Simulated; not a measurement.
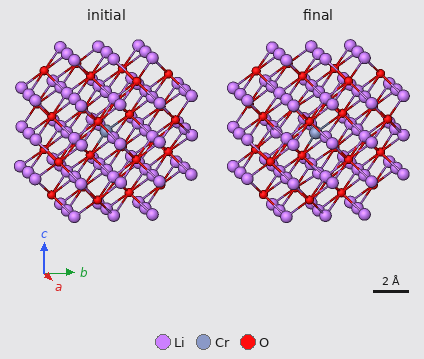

The structure of a defect cell of composition Li$_{63}$CrO$_{32}$ before (left) and after (right) a relaxation, at one scale.

A ball-and-stick model of the atoms within 5.8 Å of the atom that moves most (axes of the cell of the calculation (origin shifted)), seen slightly off an axis.

Level of theory: DFT, PBEsol, PAW, plane waves. (plane-wave cutoff 420 eV; k-point mesh 1 × 1 × 1; mesh shifted by (0.25, 0.25, 0.25); collinear spin; atoms relaxed in a fixed cell; force threshold 0.03 eV/Å; at most 80 steps)

**Summarise the run.**

The atom that moves furthest is the Cr atom (0.20 Å along [−1 −1 −1]). Largest moves by element: Cr 0.20 Å, Li 0.17 Å, O 0.12 Å. The cell stays as it was. Some distances before and after: Cr–O 1.993 → 2.286 Å, Li–O 1.944 → 2.105 Å, Cr–Li 2.264 → 2.422 Å, Cr–Li 2.292 → 2.427 Å. Bond angles that change, for instance: O–Li–O 109.3° → 116.1°, O–Li–O 106.8° → 112.7°, O–Cr–O 109.4° → 103.6°. The energy falls by 0.854 eV per cell of the calculation in 5 geometry steps. The largest force component goes from 0.98 to 0.025 eV/Å. The run took 6.4 s on 1 × NVIDIA GB200 with 8 threads of Arm Neoverse-V2, peak memory 1.9 GiB.
